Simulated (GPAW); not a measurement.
**Co2 Os1 Co2 0001: which magnetic order is lowest**

Aim: find out whether Co2 Os1 Co2 0001 carries moments, and which collinear order costs least.

Method: PBE; plane waves with GPAW's PAW setups, scalar-relativistic, in GPAW 26.7.0.

### Step 1. The starting structure

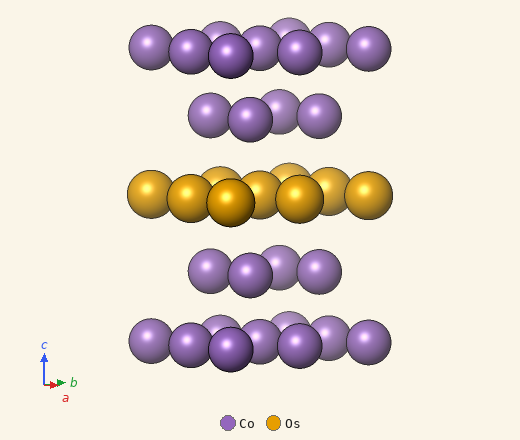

Start, viewed from the side, with the c axis up; cobalt purple, osmium orange. 2×2×1 cells are drawn. Some periodic images of atoms are drawn too.

The cell holds 5 atoms: 4 Co and 1 Os. Its edges and angles: a = 2.734 Å, b = 2.734 Å, c = 19.307 Å, α = 90.0°, β = 90.0°, γ = 120.0°. ideal sites on the substrate's mesh, layer spacings from atomic volumes, unrelaxed, 12 A of vacuum. Vacuum lies along c.

### Step 2. Order 1, typed as ferro ++++

The parallel start comes first: it fits the smallest cell, keeps the most symmetry and shows whether parallel moments form.

order1.py reads:

```python
import json
import numpy as np
from ase import Atoms
from ase.parallel import paropen, parprint
from gpaw import GPAW

atoms = Atoms(['Co', 'Co', 'Os', 'Co', 'Co'],
    cell=[[2.734, 0.0, 0.0],
         [-1.367, 2.367713, 0.0],
         [0.0, 0.0, 19.306905]],
    scaled_positions=[[0.0, 0.0, 0.31077],
         [0.333333, 0.666667, 0.399584],
         [0.0, 0.0, 0.5],
         [0.333333, 0.666667, 0.600416],
         [0.0, 0.0, 0.68923]],
    pbc=True,
    magmoms=[1.8, 1.8, 0.0, 1.8, 1.8])
atoms.calc = GPAW(mode={'name': 'pw', 'ecut': 450},
    xc='PBE',
    kpts={'size': (20, 20, 1), 'gamma': True},
    occupations={'name': 'fermi-dirac', 'width': 0.05},
    convergence={'density': 1e-05, 'energy': 1e-05},
    maxiter=200,
    mixer={'name': 'pulay', 'beta': 0.03, 'nmaxold': 8, 'weight': 100},
    symmetry={'tolerance': 1e-4},
    txt='order1.txt')
e = atoms.get_potential_energy(force_consistent=True)
res = {'free_energy': e, 'energy_sigma0': atoms.get_potential_energy(), 'fermi_energy': atoms.calc.get_fermi_level()}
res['moments'] = atoms.get_magnetic_moments().tolist()
res['total'] = atoms.get_magnetic_moment()
parprint('site moments (muB):', np.round(res['moments'], 3))
parprint(f"total moment: {res['total']:.3f} muB")
parprint(f'free energy: {e:.6f} eV')
atoms.calc.write('order1.gpw')
with paropen('results.json', 'w') as f:
    json.dump(res, f)
```

Launch:

```
> OMP_NUM_THREADS=1 mpirun -n 4 gpaw python order1.py > order1.log
```

Numbers of over 12 decimals in the logs are rounded to 6 here.

The log of the run:

```text
site moments (muB): [ 1.875  1.37  -0.068  1.37   1.875]
total moment: 6.312 muB
free energy: -40.774553 eV

--- order1.txt ---
Input parameters:
  mode=PW(ecut=450),
  convergence={'density': 1e-05, 'energy': 1e-05},
  kpts=MonkhorstPack(size=(20, 20, 1), gamma=True),
  maxiter=200,
  mixer=Pulay(name='pulay', nmaxold=8, beta=0.03, weight=100, sigma=0.015, g_ss=None),
  occupations=Occupations(name='fermi-dirac', width=0.05),
  symmetry=Symmetry(tolerance=0.0001),
  xc=XC(name='PBE')

Diagonalizing LCAO Hamiltonian
Converting LCAO to pw mode

       Co

        Co

       Os
        Co

       Co

Atoms  # Å, Bohr magnetons
|   | symbol |         x |        y |         z |    initial magnetic moments |
|---|--------|-----------|----------|-----------|-----------------------------|
| 0 |     Co |  0.000000 | 0.000000 |  6.000007 | ( 0.0000,  0.0000,  1.8000) |
| 1 |     Co | -0.000001 | 1.578476 |  7.714730 | ( 0.0000,  0.0000,  1.8000) |
| 2 |     Os |  0.000000 | 0.000000 |  9.653453 | ( 0.0000,  0.0000,  0.0000) |
| 3 |     Co | -0.000001 | 1.578476 | 11.592175 | ( 0.0000,  0.0000,  1.8000) |
| 4 |     Co |  0.000000 | 0.000000 | 13.306898 | ( 0.0000,  0.0000,  1.8000) |

Unit cell  # Å
| periodic |         x |        y |         z |   lengths |     angles |
|----------|-----------|----------|-----------|-----------|------------|
|      yes |  2.734000 | 0.000000 |  0.000000 |  2.734000 |  90.000000 |
|      yes | -1.367000 | 2.367713 |  0.000000 |  2.734000 |  90.000000 |
|      yes |  0.000000 | 0.000000 | 19.306905 | 19.306905 | 120.000005 |

Number of symmetries: 12

BZ-sampling:
  Number of BZ points: 400
  Number of IBZ points: 44

  Monkhorst-Pack size: [20, 20, 1]
  Monkhorst-Pack shift: [0.025, 0.025, 0.0]

K-points  # in reciprocal-cell coordinates
|     |                                coordinates |     weight |
|-----|--------------------------------------------|------------|
|   0 | ( -0.00000000,  -0.00000000,   0.00000000) | 0.00250000 |
|   1 | (  0.05000000,  -0.00000000,   0.00000000) | 0.01500000 |
|   2 | (  0.10000000,  -0.05000000,   0.00000000) | 0.01500000 |
|   3 | (  0.10000000,  -0.00000000,   0.00000000) | 0.01500000 |
|   4 | (  0.15000000,  -0.05000000,   0.00000000) | 0.03000000 |
|   5 | (  0.15000000,  -0.00000000,   0.00000000) | 0.01500000 |
|   6 | (  0.20000000,  -0.10000000,   0.00000000) | 0.01500000 |
|   7 | (  0.20000000,  -0.05000000,   0.00000000) | 0.03000000 |
|   8 | (  0.20000000,  -0.00000000,   0.00000000) | 0.01500000 |
|   9 | (  0.25000000,  -0.10000000,   0.00000000) | 0.03000000 |
| ... |                                            |            |
|  43 | (  0.50000000,   0.50000000,   0.00000000) | 0.00750000 |

Plane wave coefficients: 2743
Cutoff: 450.000000 eV

Spin-components: 2 (collinear spins)
Bands:           39
Projectors:      30
Spin-degeneracy: 1
Datatype:        complex128

Parallelization:
  kpt:    4
  domain: 1
  band:   1

Density:
  Valence electrons: 50.0
  Components: 2
  Grid points: [14 14 96]
  Charge: 0.0  # |e|

Potential:
  Grid points: [14 14 96]

species:
  Co:
    name:    Cobalt
    Z:       27.0
    valence: 9
    core:    18
    charge:  0.0  # [|e|]
    compensation charges:
      type: gauss
      rc: 0.32  # [Å]
      lmax: 2
    cutoffs:
      filter: 1.87  # [Å]
      core: 2.55  # [Å]
    projectors
    | kind |    occ | energy [eV] | rcut [Å] |
    |------|--------|-------------|----------|
    |   4s |  2.000 |      -5.469 |    1.005 |
    |   4p |  0.000 |      -1.277 |    1.058 |
    |   3d |  7.000 |      -8.205 |    1.005 |
    |    s |        |      21.742 |    1.005 |
    |    p |        |      25.934 |    1.058 |
    |    d |        |      19.007 |    1.005 |

    Using partial waves for Co as LCAO basis

  Os:
    name:    Osmium
    Z:       76.0
    valence: 14
    core:    62
    charge:  0.0  # [|e|]
    compensation charges:
      type: gauss
      rc: 0.39  # [Å]
      lmax: 2
    cutoffs:
      filter: 2.36  # [Å]
      core: 2.55  # [Å]
    projectors
    | kind |    occ | energy [eV] | rcut [Å] |
    |------|--------|-------------|----------|
    |   6s |  2.000 |      -6.125 |    1.349 |
    |   5p |  6.000 |     -50.878 |    1.397 |
    |   6p |  0.000 |      -1.276 |    1.397 |
    |   5d |  6.000 |      -6.274 |    1.244 |
    |    s |        |      21.086 |    1.349 |
    |    d |        |      20.938 |    1.244 |

    Using partial waves for Os as LCAO basis

Reference energy: -620534.796661  # eV

eigensolver:
  PPCG
  Converge bands: occupied
  niter=2

density mixing:
  Pulay-Mixer
  Linear mixing parameters: 0.03
  Old densities: 8
  Fourier metric: weight=100, sigma=0.015

occupation numbers:
  Fermi-Dirac:
    width: 0.0500  # eV

poisson solver:
  ecut: 3600.000000  # eV

xc functional:
  name: PBE with 2 nearest neighbor stencil

convergence criteria:
- Maximum integral of absolute [dens]ity change: 1e-05 electrons / valence electron
- Maximum [total energy] change in last 3 cyles: 1e-05 eV / valence electron
- Maximum integral of absolute [eigenst]ate change: 4e-08 eV^2 / valence electron
maximum number of iterations: 200

SCF iterations
|iter     |      energy | eigst |  dens |  magmom |
|---------|-------------|-------|-------|---------|
|iter:   1|       0s |  -42.485287 | +0.37 |       |  +7.2096|
|iter:   2|       3s |  -41.769956 | -1.22 | -0.92 |  +7.1605|
|iter:   3|       7s |  -41.345418 | -2.06 | -1.01 |  +7.1252|
|iter:   4|      11s |  -41.000379 | -2.14 | -1.10 |  +7.0720|
|iter:   5|      15s |  -40.615067 | -1.31 | -1.17 |  +6.9111|
|iter:   6|      18s |  -40.616516 | -2.60 | -1.35 |  +6.9072|
|iter:   7|      22s |  -40.620444 | -3.41 | -1.35 |  +6.9204|
|iter:   8|      26s |  -40.697958 | -1.83 | -1.34 |  +6.6256|
|iter:   9|      29s |  -40.729472 | -2.40 | -1.58 |  +6.5877|
|iter:  10|      33s |  -40.693817 | -2.41 | -1.59 |  +6.5779|
[... 24 iterations left out ...]
|iter:  35|     116s |  -40.753363c| -7.53c| -4.20 |  +6.3136|
|iter:  36|     117s |  -40.753363c| -7.56c| -4.33 |  +6.3135|
|iter:  37|     119s |  -40.753362c| -7.52c| -4.45 |  +6.3132|
|iter:  38|     121s |  -40.753362c| -7.81c| -4.66 |  +6.3131|
|iter:  39|     123s |  -40.753362c| -8.23c| -4.82 |  +6.3130|
|iter:  40|     124s |  -40.753361c| -8.45c| -4.87 |  +6.3129|
|iter:  41|     126s |  -40.753361c| -8.67c| -4.91 |  +6.3128|
|iter:  42|     128s |  -40.753361c| -9.03c| -4.91 |  +6.3127|
|iter:  43|     130s |  -40.753360c| -8.06c| -4.95 |  +6.3124|
|iter:  44|     131s |  -40.753360c| -8.70c| -5.17c|  +6.3124|

Converged in 44 steps
Energy contributions relative to reference atoms: (reference = -620534.796661)

Energy contributions:
  Kinetic:          36.664184
  Coulomb:         -31.872409
  Zero:              0.782881
  External:          0.000000
  Xc:              -46.306824
  Entropy:          -0.042385
  Spinorbit:         0.000000
  ----------------------------
  Free energy:     -40.774553
  Extrapolated:    -40.753360

dipole moment: (-16.166447, -18.927950, -0.000021)  # |e|*Ang

Total magnetic moment: (0.000000, 0.000000, 6.312406)

Local magnetic moments
|        x |        y |         z |
|----------|----------|-----------|
| 0.000000 | 0.000000 |  1.874760 |  # Co   0
| 0.000000 | 0.000000 |  1.369712 |  # Co   1
| 0.000000 | 0.000000 | -0.067663 |  # Os   2
| 0.000000 | 0.000000 |  1.369712 |  # Co   3
| 0.000000 | 0.000000 |  1.874760 |  # Co   4

Fermi level: 3.206
Eigenvalues  # (at kpt = [-0.000, -0.000, 0.000])
| band index |      eig [eV] | occ [0-1] |      eig [eV] | occ [0-1] |
|------------|---------------|-----------|---------------|-----------|
|          0 |       -42.723 |     1.000 |       -42.775 |     1.000 |
|        ... |               |           |               |           |
|         19 |         0.959 |     1.000 |         2.172 |     1.000 |
|         20 |         1.237 |     1.000 |         2.903 |     0.998 |
|         21 |         1.268 |     1.000 |         2.903 |     0.998 |
|         22 |         1.268 |     1.000 |         2.939 |     0.995 |
|         23 |         1.344 |     1.000 |         3.006 |     0.982 |
|         24 |         1.676 |     1.000 |         3.365 |     0.040 |
|         25 |         1.676 |     1.000 |         3.365 |     0.040 |
|         26 |         2.224 |     1.000 |         3.812 |     0.000 |
|         27 |         2.224 |     1.000 |         3.887 |     0.000 |
|         28 |         2.621 |     1.000 |         3.887 |     0.000 |
|         29 |         2.621 |     1.000 |         4.073 |     0.000 |
|         30 |         3.580 |     0.001 |         4.073 |     0.000 |
|         31 |         4.244 |     0.000 |         4.612 |     0.000 |
|         32 |         4.244 |     0.000 |         4.612 |     0.000 |
|         33 |         4.650 |     0.000 |         4.798 |     0.000 |
|         34 |         7.341 |     0.000 |         7.348 |     0.000 |
|        ... |               |           |               |           |
|         38 |        13.943 |     0.000 |        14.244 |     0.000 |

No gap
No difference between direct/indirect transitions
```

Run time: 2.3 min. Hardware: 4 MPI ranks of Arm Neoverse V1, shared host; peak memory 0.93 GiB.

Spin moment in the augmentation sphere by atom:

| atom | spin moment in the augmentation sphere (μB) |
| --- | --- |
| Co1 | 1.87 |
| Co2 | 1.37 |
| Os3 | -0.07 |
| Co4 | 1.37 |
| Co5 | 1.87 |

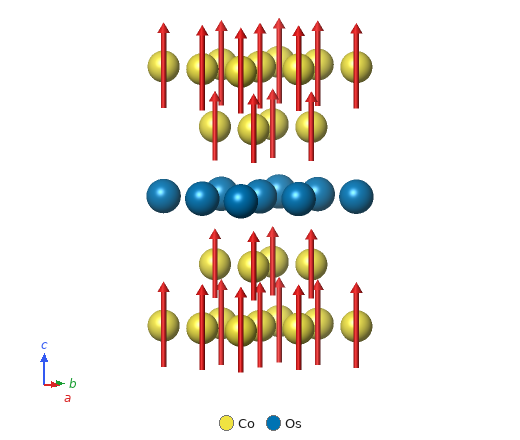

Spin moment in the augmentation sphere as arrows, the longest 1.87 μB. Up and down stand for the sign. Arrows give size and sign along the axis of quantisation, drawn up and down the page. 2×2×1 cells are drawn. Some periodic images of atoms are drawn too.

This step gave:

- magnetization: 6.312 μB
- final state: ferromagnetic

After 44 cycles the largest moment stands at 1.87 μB.

### Step 3. Order 2, typed as antiferro ++--

Reversing part of the moments tests the sign of the couplings between them.

order2.py is the script of step 2 with these lines changed:

```diff
@@ -16,3 +16,3 @@
     pbc=True,
-    magmoms=[1.8, 1.8, 0.0, 1.8, 1.8])
+    magmoms=[1.8, 1.8, 0.0, -1.8, -1.8])
 atoms.calc = GPAW(mode={'name': 'pw', 'ecut': 450},
@@ -25,3 +25,3 @@
     symmetry={'tolerance': 1e-4},
-    txt='order1.txt')
+    txt='order2.txt')
 e = atoms.get_potential_energy(force_consistent=True)
@@ -33,3 +33,3 @@
 parprint(f'free energy: {e:.6f} eV')
-atoms.calc.write('order1.gpw')
+atoms.calc.write('order2.gpw')
 with paropen('results.json', 'w') as f:
```

Launch:

```
> OMP_NUM_THREADS=1 mpirun -n 4 gpaw python order2.py > order2.log
```

The log of the run:

```text
site moments (muB): [ 1.84   1.403  0.    -1.403 -1.84 ]
total moment: 0.000 muB
free energy: -40.803885 eV

--- order2.txt ---
Input parameters:
  mode=PW(ecut=450),
  convergence={'density': 1e-05, 'energy': 1e-05},
  kpts=MonkhorstPack(size=(20, 20, 1), gamma=True),
  maxiter=200,
  mixer=Pulay(name='pulay', nmaxold=8, beta=0.03, weight=100, sigma=0.015, g_ss=None),
  occupations=Occupations(name='fermi-dirac', width=0.05),
  symmetry=Symmetry(tolerance=0.0001),
  xc=XC(name='PBE')

Diagonalizing LCAO Hamiltonian
Converting LCAO to pw mode

       Co

        Co

       Os
        Co

       Co

Atoms  # Å, Bohr magnetons
|   | symbol |         x |        y |         z |    initial magnetic moments |
|---|--------|-----------|----------|-----------|-----------------------------|
| 0 |     Co |  0.000000 | 0.000000 |  6.000007 | ( 0.0000,  0.0000,  1.8000) |
| 1 |     Co | -0.000001 | 1.578476 |  7.714730 | ( 0.0000,  0.0000,  1.8000) |
| 2 |     Os |  0.000000 | 0.000000 |  9.653453 | ( 0.0000,  0.0000,  0.0000) |
| 3 |     Co | -0.000001 | 1.578476 | 11.592175 | ( 0.0000,  0.0000, -1.8000) |
| 4 |     Co |  0.000000 | 0.000000 | 13.306898 | ( 0.0000,  0.0000, -1.8000) |

Unit cell  # Å
| periodic |         x |        y |         z |   lengths |     angles |
|----------|-----------|----------|-----------|-----------|------------|
|      yes |  2.734000 | 0.000000 |  0.000000 |  2.734000 |  90.000000 |
|      yes | -1.367000 | 2.367713 |  0.000000 |  2.734000 |  90.000000 |
|      yes |  0.000000 | 0.000000 | 19.306905 | 19.306905 | 120.000005 |

Number of symmetries: 6

BZ-sampling:
  Number of BZ points: 400
  Number of IBZ points: 44

  Monkhorst-Pack size: [20, 20, 1]
  Monkhorst-Pack shift: [0.025, 0.025, 0.0]

Plane wave coefficients: 2743
Cutoff: 450.000000 eV

Spin-components: 2 (collinear spins)
Bands:           34
Projectors:      30
Spin-degeneracy: 1
Datatype:        complex128

Parallelization:
  kpt:    4
  domain: 1
  band:   1

Density:
  Valence electrons: 50.0
  Components: 2
  Grid points: [14 14 96]
  Charge: 0.0  # |e|

Potential:
  Grid points: [14 14 96]

[... setups left out ...]
Reference energy: -620534.796661  # eV

eigensolver:
  PPCG
  Converge bands: occupied
  niter=2

density mixing:
  Pulay-Mixer
  Linear mixing parameters: 0.03
  Old densities: 8
  Fourier metric: weight=100, sigma=0.015

occupation numbers:
  Fermi-Dirac:
    width: 0.0500  # eV

poisson solver:
  ecut: 3600.000000  # eV

xc functional:
  name: PBE with 2 nearest neighbor stencil

convergence criteria:
- Maximum integral of absolute [dens]ity change: 1e-05 electrons / valence electron
- Maximum [total energy] change in last 3 cyles: 1e-05 eV / valence electron
- Maximum integral of absolute [eigenst]ate change: 4e-08 eV^2 / valence electron
maximum number of iterations: 200

SCF iterations
|iter     |      energy | eigst |  dens |  magmom |
|---------|-------------|-------|-------|---------|
|iter:   1|       0s |  -42.573702 | +0.40 |       |  -0.0000|
|iter:   2|       3s |  -41.813626 | -1.12 | -0.92 |  +0.0000|
|iter:   3|       6s |  -41.365117 | -1.87 | -1.01 |  -0.0000|
|iter:   4|       9s |  -41.015147 | -1.94 | -1.11 |  +0.0000|
|iter:   5|      12s |  -40.642794 | -1.18 | -1.18 |  -0.0000|
|iter:   6|      16s |  -40.648973 | -2.53 | -1.36 |  -0.0000|
|iter:   7|      19s |  -40.647524 | -3.33 | -1.35 |  -0.0000|
|iter:   8|      22s |  -40.725365 | -1.76 | -1.37 |  +0.0000|
|iter:   9|      25s |  -40.730563 | -2.76 | -1.60 |  -0.0001|
|iter:  10|      29s |  -40.688679 | -2.60 | -1.63 |  +0.0003|
[... 32 iterations left out ...]
|iter:  43|     126s |  -40.780759c| -7.97c| -4.32 |  +0.0000|
|iter:  44|     127s |  -40.780760c| -7.91c| -4.37 |  +0.0000|
|iter:  45|     130s |  -40.780760c| -7.56c| -4.47 |  +0.0000|
|iter:  46|     132s |  -40.780760c| -8.72c| -4.81 |  +0.0000|
|iter:  47|     133s |  -40.780760c| -9.14c| -4.85 |  +0.0000|
|iter:  48|     135s |  -40.780760c| -8.54c| -4.85 |  +0.0000|
|iter:  49|     136s |  -40.780760c| -9.22c| -4.88 |  +0.0000|
|iter:  50|     138s |  -40.780760c| -9.51c| -4.89 |  +0.0000|
|iter:  51|     140s |  -40.780760c| -8.74c| -4.91 |  +0.0000|
|iter:  52|     141s |  -40.780761c| -8.98c| -5.08c|  +0.0000|

Converged in 52 steps
Energy contributions relative to reference atoms: (reference = -620534.796661)

Energy contributions:
  Kinetic:          37.385212
  Coulomb:         -32.435769
  Zero:              0.781269
  External:          0.000000
  Xc:              -46.488348
  Entropy:          -0.046249
  Spinorbit:         0.000000
  ----------------------------
  Free energy:     -40.803885
  Extrapolated:    -40.780761

dipole moment: (-16.157275, -18.926741, -0.000021)  # |e|*Ang

Total magnetic moment: (0.000000, 0.000000, 0.000001)

Local magnetic moments
|        x |        y |         z |
|----------|----------|-----------|
| 0.000000 | 0.000000 |  1.839888 |  # Co   0
| 0.000000 | 0.000000 |  1.402859 |  # Co   1
| 0.000000 | 0.000000 |  0.000000 |  # Os   2
| 0.000000 | 0.000000 | -1.402859 |  # Co   3
| 0.000000 | 0.000000 | -1.839888 |  # Co   4

Fermi level: 3.207
Eigenvalues  # (at kpt = [-0.000, -0.000, 0.000])
| band index |      eig [eV] | occ [0-1] |      eig [eV] | occ [0-1] |
|------------|---------------|-----------|---------------|-----------|
|          0 |       -42.715 |     1.000 |       -42.715 |     1.000 |
|        ... |               |           |               |           |
|         20 |         2.013 |     1.000 |         2.013 |     1.000 |
|         21 |         2.013 |     1.000 |         2.013 |     1.000 |
|         22 |         2.030 |     1.000 |         2.030 |     1.000 |
|         23 |         2.455 |     1.000 |         2.455 |     1.000 |
|         24 |         2.455 |     1.000 |         2.455 |     1.000 |
|         25 |         3.012 |     0.980 |         3.012 |     0.980 |
|         26 |         3.151 |     0.754 |         3.151 |     0.755 |
|         27 |         3.151 |     0.754 |         3.151 |     0.754 |
|         28 |         3.706 |     0.000 |         3.706 |     0.000 |
|         29 |         3.993 |     0.000 |         3.993 |     0.000 |
|         30 |         3.993 |     0.000 |         3.993 |     0.000 |
|         31 |         4.503 |     0.000 |         4.503 |     0.000 |
|         32 |         4.503 |     0.000 |         4.503 |     0.000 |
|         33 |         4.741 |     0.000 |         4.741 |     0.000 |

No gap
No difference between direct/indirect transitions
```

Wall time 2.5 min (4 MPI ranks); peak memory 0.91 GiB; 10 min of CPU time.

Spin moment in the augmentation sphere by atom:

| atom | spin moment in the augmentation sphere (μB) |
| --- | --- |
| Co1 | 1.84 |
| Co2 | 1.40 |
| Os3 | 0.00 |
| Co4 | -1.40 |
| Co5 | -1.84 |

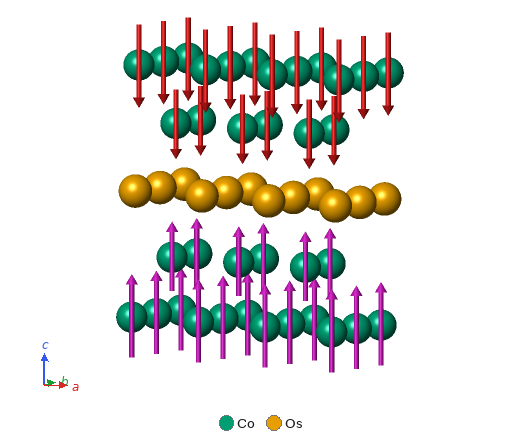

Spin moment in the augmentation sphere as arrows, the longest 1.84 μB. Up and down stand for the sign. Arrows give size and sign along the axis of quantisation, drawn up and down the page. The two directions have two colours. 3×2×1 cells are drawn. Some periodic images of atoms are drawn too.

Numbers from this step:

- magnetization: 0 μB
- final state: antiferromagnetic

It lies 7.33 meV a seeded atom under the first start, and its largest moment is 1.84 μB against 1.87 μB.

### Step 4. The states side by side

These are free energies at a smearing of 0.05 eV, so its entropy term is in the differences. They are divided by the number of seeded atoms, so that cells of unlike size compare.

Orders:

| start | final state | typed order kept | energy over the lowest (meV a seeded atom) | largest site moment (μB) | net moment (μB a primitive cell) | mesh matched | CPU time (s) |
| --- | --- | --- | --- | --- | --- | --- | --- |
| ferro ++++ | ferromagnetic | yes | 7.333 | 1.875 | 6.312 | yes | 559.6 |
| antiferro ++-- | antiferromagnetic | yes | 0 | 1.84 | 0 | yes | 598.7 |

### Step 5. Results

```yaml
lowest_state_found: antiferromagnetic (typed antiferro ++--)
largest_site_moment: 1.84 μB
next_state: ferromagnetic, 7.33 meV a seeded atom higher
```

**Reading.** The lowest state found is antiferromagnetic, reached from the start antiferro ++--, with moments up to 1.84 μB. The next state costs 7.3 meV a seeded atom. Only 2 starts are shown; other collinear patterns, canted and longer-period orders are not.

[Logs and program files are shortened in this print: banners, set-up blocks, solver, clock and traceback lines can be left out without a mark of their own.]

[Logs are printed without paths, hosts, clocks, repeated set-up lines and the standing remarks that a program may print on its own settings, such as how far it seeks lower states.]

[Hosts, paths, dates, database ids (printed as entryN), source tags and the programs' standing remarks are cut or masked in the printed files.]

[Where a cell is said to come from a database of computed structures, the database is the Materials Project.]
